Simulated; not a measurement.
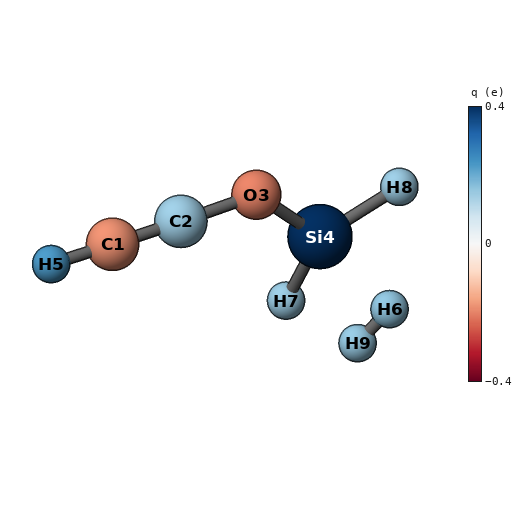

Atoms are coloured by their Mulliken charges. The species has charge +1 and is a spin singlet. Computed geometry: PBE0-D4/def2-TZVP optimisation. No frequency run is at hand to confirm it as a minimum. Method: RKS PBE0-D4/def2-TZVP.

List the Mulliken charges.

| atom | value (e) |
| --- | --- |
| C1 | −0.18 |
| C2 | 0.14 |
| O3 | −0.20 |
| Si4 | 0.40 |
| H5 | 0.23 |
| H6 | 0.16 |
| H7 | 0.15 |
| H8 | 0.15 |
| H9 | 0.16 |

Mulliken values depend strongly on the basis set and can even reverse the polarity of a bond.

The PBE0-D4/def2-TZVP run behind this (9 atoms in its input) took 30 s of wall time on 2 threads of Arm Neoverse V1. The host was shared, so the time is rough. The program was a development build.
